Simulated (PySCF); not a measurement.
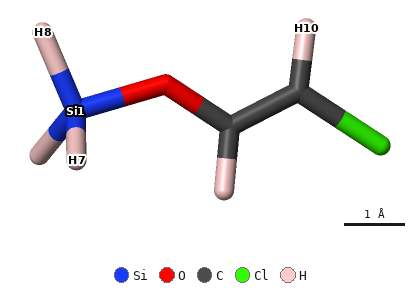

**Figure 1.** The structure (stick view, seen at a tilt; atoms are numbered from 1 in the order of the input). Bond lengths as drawn: C–C 1.33 Å, C–Cl 1.71 Å, C–H 1.08 Å, C–O 1.34 Å, H–Si 1.45 to 1.46 Å and O–Si 1.63 Å.

Excited-state calculation, with input and output: C2H5ClOSi

System: C2H5ClOSi.
Method: TDDFT PBE0/def2-SVPD, vertical, gas phase, core orbitals frozen in the response (PySCF 2.14.0).

The geometry comes from this level: GFN2-xTB.

**Input**
```
{"job": {"kind": "uv", "xc": "PBE0", "basis": "def2-SVPD", "nstates": 6, "ntriplets": 2}, "charge": 0, "multiplicity": 1}
Si    -1.874894    -0.223834     0.091372
O     -0.381588     0.430068    -0.030928
C      0.833226    -0.126156    -0.125492
C      1.926635     0.620756    -0.214497
Cl     3.483410    -0.086546    -0.336049
H     -2.163322    -1.055431    -1.078377
H     -1.970952    -1.051267     1.295261
H     -2.641292     1.007137     0.151420
H      0.886402    -1.208132    -0.126074
H      1.911258     1.698060    -0.217710
```

The first line tells a small driver script what to run in PySCF; the rest is the geometry in Å.

Machine: 1 CPU thread, shared host.

Run as:
```bash
OMP_NUM_THREADS=1 python <driver script> task.json out
```

**Log**
```
coarse grid: 9608 points
cycle   1  E = -903.1736238396  dE =  5.938e-01  |g| = 5.514e-01  |ddm| = 4.466e+00
cycle   2  E = -903.0786538664  dE =  9.497e-02  |g| = 8.946e-01  |ddm| = 1.423e+00
cycle   3  E = -903.2291366410  dE = -1.505e-01  |g| = 9.424e-02  |ddm| = 8.812e-01
cycle   4  E = -903.2307577332  dE = -1.621e-03  |g| = 4.989e-02  |ddm| = 2.180e-01
cycle   5  E = -903.2313794672  dE = -6.217e-04  |g| = 1.196e-02  |ddm| = 1.088e-01
cycle   6  E = -903.2314148311  dE = -3.536e-05  |g| = 1.853e-03  |ddm| = 2.336e-02
cycle   7  E = -903.2314156116  dE = -7.805e-07  |g| = 5.967e-04  |ddm| = 4.014e-03
final grid: 84160 points
cycle   8  E = -903.3395819563  dE = -1.178e-05  |g| = 6.751e-03  |ddm| = 5.670e-02
cycle   9  E = -903.3395681303  dE =  1.383e-05  |g| = 1.080e-02  |ddm| = 1.969e-02
cycle  10  E = -903.3395906338  dE = -2.250e-05  |g| = 1.030e-03  |ddm| = 1.244e-02
cycle  11  E = -903.3395908861  dE = -2.523e-07  |g| = 2.539e-04  |ddm| = 1.556e-03
cycle  12  E = -903.3395909020  dE = -1.584e-08  |g| = 4.946e-05  |ddm| = 5.060e-04
cycle  13  E = -903.3395909025  dE = -5.889e-10  |g| = 1.820e-05  |ddm| = 1.522e-04
```

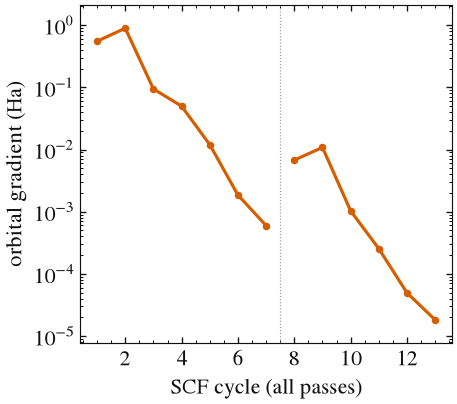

**Figure 2.** Convergence of the self-consistent field: orbital gradient against the SCF cycle. The dotted line marks the change from a coarse to the final integration grid. The first 7 cycles use a coarse grid, the final grid takes over at cycle 8, and the field converges after 13 cycles in all.

```
converged SCF energy = -903.3395909025

Static polarisability (au): isotropic 71.113, principal 53.317 60.497 99.524

Singlet excitations
state   eV       nm        f      main configurations
  1   5.3551    231.5   0.00048   H->L 0.96
  2   6.1636    201.2   0.40788   H->L+1 0.96
  3   6.4150    193.3   0.00000   H->L+3 0.58, H->L+4 0.21, H->L+2 0.14
  4   6.5816    188.4   0.00882   H->L+2 0.77, H->L+3 0.14
  5   6.7408    183.9   0.00054   H->L+4 0.73, H->L+3 0.20
  6   7.0393    176.1   0.00506   H->L+5 0.89

Triplet excitations (Tamm-Dancoff, eV): 3.8782 5.1437
```

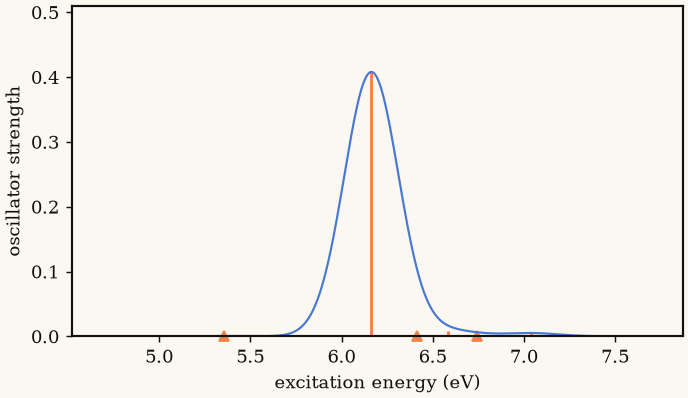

**Figure 3.** Computed excitations as sticks (degenerate states added up, dark ones marked on the axis), with a Gaussian envelope of 0.35 eV full width at half maximum, scaled to the tallest. Of the 6 states the lowest lies at 5.36 eV (f = 0.000); the strongest line is at 6.16 eV, or 201 nm (f = 0.408).

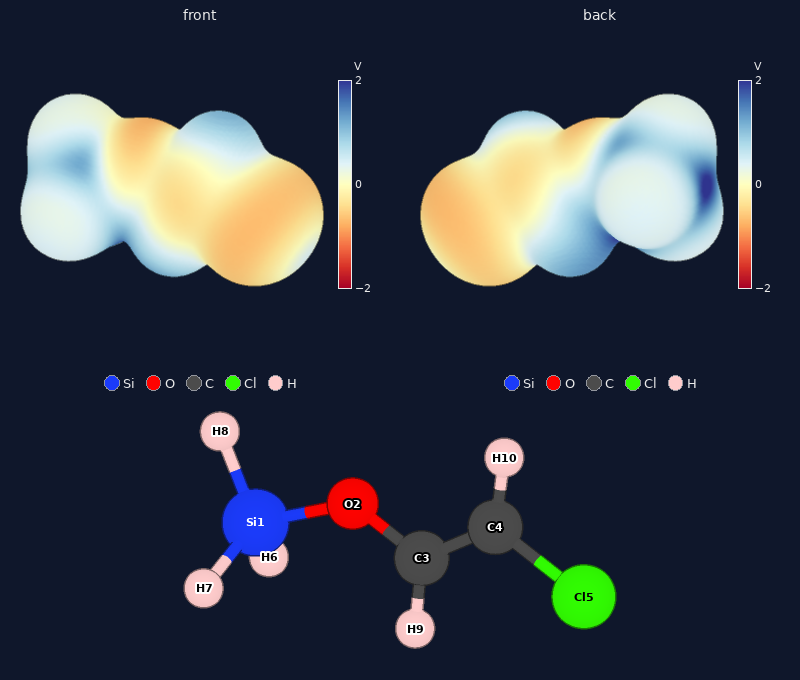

**Figure 4.** The electrostatic potential painted on the density surface at 0.002 e/bohr³, seen at a tilt and from behind; red is negative and blue positive. The bare structure is drawn below in the same view.

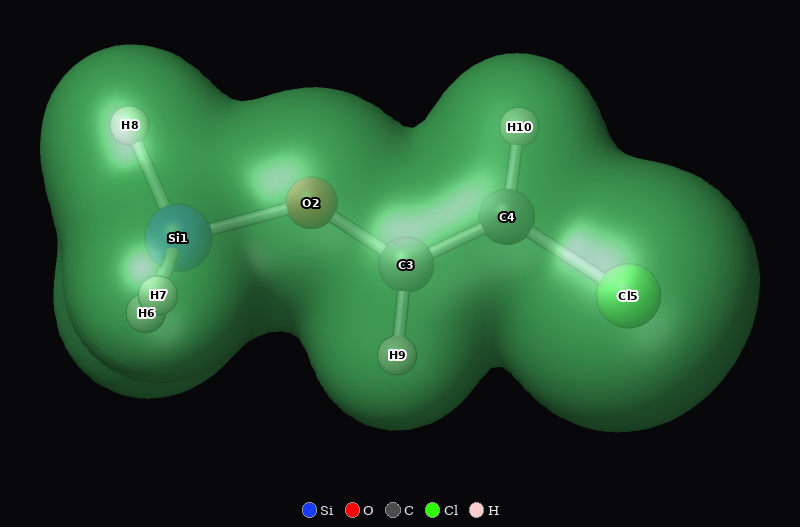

**Figure 5.** Isosurface of the total electron density at 0.05 e/Å³ (green), seen face on. At this value the surface is in one piece. On the grid the lowest density along these lines, outside the cores, is 2.3 e/Å³ (C–C, 1.33 Å), 2 e/Å³ (C–O, 1.34 Å), 0.92 e/Å³ (Si–O, 1.63 Å) and 1.4 e/Å³ (C–Cl, 1.71 Å).

**Key numbers**

```csv
quantity,value
outcome,converged
total energy,−903.339591 hartree
HOMO,−6.76 eV
LUMO,−0.25 eV
dipole moment,2.17 D
mean polarisability,71.11 a.u.
lowest singlet excitation,5.36 eV
wall time,17 s
peak memory,0.68 GiB
```

Hardware used: one thread of Arm Neoverse V1. The machine was shared with other jobs.
